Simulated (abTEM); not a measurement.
# Electron beams through CO₂ along [001]

CO₂, tetragonal, space group P4₂/mnm (No. 136), with a = 5.154 Å and c = 2.144 Å. A parallel beam of 200 keV electrons enters along [001]; the intensities behind ever thicker crystals come from a multislice simulation (abTEM) with the atoms at rest. Each diffracted beam stands for itself alone; its equivalents by symmetry are as strong.

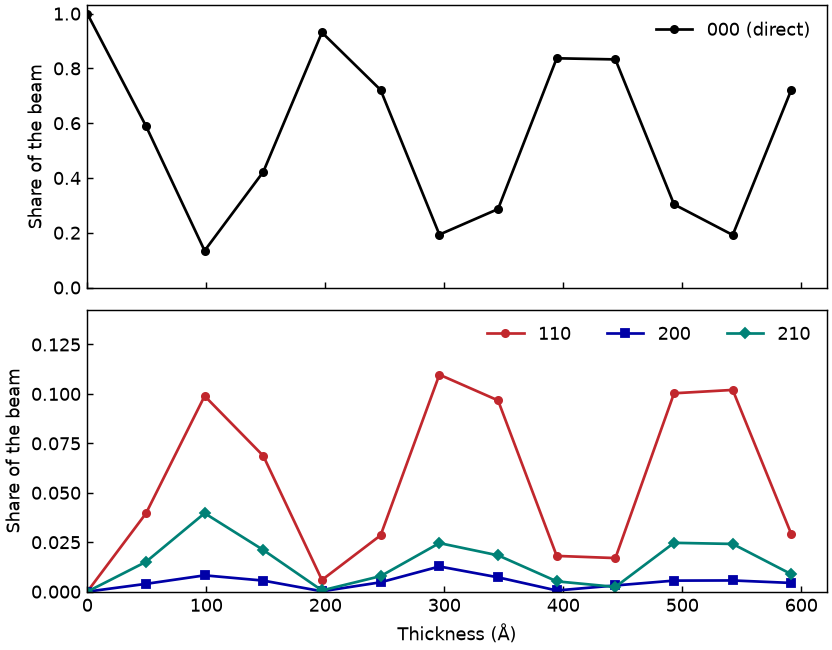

The direct beam falls to 13 % near 99 Å and is back at 93 % near 197 Å. Electrons scatter so strongly that those in the diffracted beams are scattered back again; in thick crystals intensity swings to and fro between the beams. The strongest diffracted beam, 110, reaches 11.0 % at 296 Å. The points lie 49 Å apart, so quicker swings would not show. The structure is taken as given: this run doesn't tell whether it is the form that the compound takes at room conditions.

The run (abTEM, diffraction pattern, CO2) took 23 s on 1 thread of Arm Neoverse N1, shared host.
